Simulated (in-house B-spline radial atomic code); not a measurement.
## Run report: Es⁶⁺, RPA and GW calculation

System: Es⁶⁺, configuration [Rn] 5f7.
Method: RPA, second-order and SOSEX correlation energies and G0W0 (contour deformation) on a scalar-relativistic (spin-free one-electron X2C) mean field, all electrons, B-spline basis (in-house B-spline radial atomic code).

## The input
```
Z = 99
electrons = 93.0
configuration = [Rn] 5f7
hamiltonian = x2c
method = pbeh
lmax = 9
exact_exchange_fraction = 0.0
rms_radius = 5.850476623640732
spin_polarised = True
box_radius = 9.29
intervals = 66
```

Launched within a batch (the task file carries these settings):
```bash
python <driver script> task.json out
```

The program writes its results to a structured record and prints no log; tables and figures of this report are taken from that record.

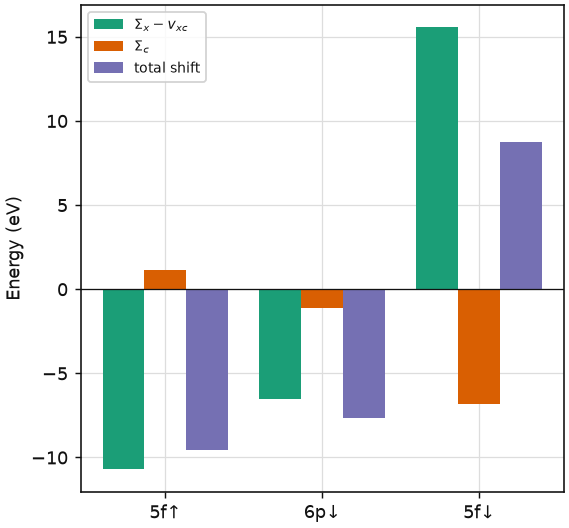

Parts of the G₀W₀ correction to each level for Es⁶⁺ ([Rn] 5f⁷). All-electron spherical atom, scalar X2C, PBE start, no spin-orbit coupling, Breit or QED terms; computed with a B-spline radial code. The quasi-particle equation is solved at full frequency; levels of low quasi-particle weight Z are left out. Σ columns are in eV, and Σc holds an estimate for the angular momenta beyond the basis. G₀W₀ moves the highest occupied level, 5f↑, from −88.49 to −98.07 eV (renormalisation factor Z = 0.88). The empty level 5f↓ goes from −83.48 to −74.72 eV.

```tsv
Level	Mean field (eV)	Σx − vxc (eV)	Σc (eV)	Z	G₀W₀ (eV)
5f↑	−88.49	−10.71	1.13	0.88	−98.07
6p↓	−96.30	−6.54	−1.12	0.90	−103.96
5f↓	−83.48	15.57	−6.80	0.89	−74.72
```

## Key numbers

| quantity | value |
| --- | --- |
| outcome | converged |
| mean-field total energy | −33834.15550 hartree |
| total energy with exact exchange alone | −33823.99757 hartree |
| exact exchange energy | −546.86236 hartree |
| RPA correlation, extrapolated in the angular momentum of the empty orbitals | −8.83992 hartree |
| RPA correlation, as summed | −8.57045 hartree |
| direct second-order term | −9.98121 hartree |
| second-order exchange term | 2.45868 hartree |
| SOSEX term | 2.32478 hartree |
| hardware | 1 CPU thread, shared host |
| wall time | 11 s |

## Notes

Caveats: spin-orbit coupling, Breit and QED terms are absent.
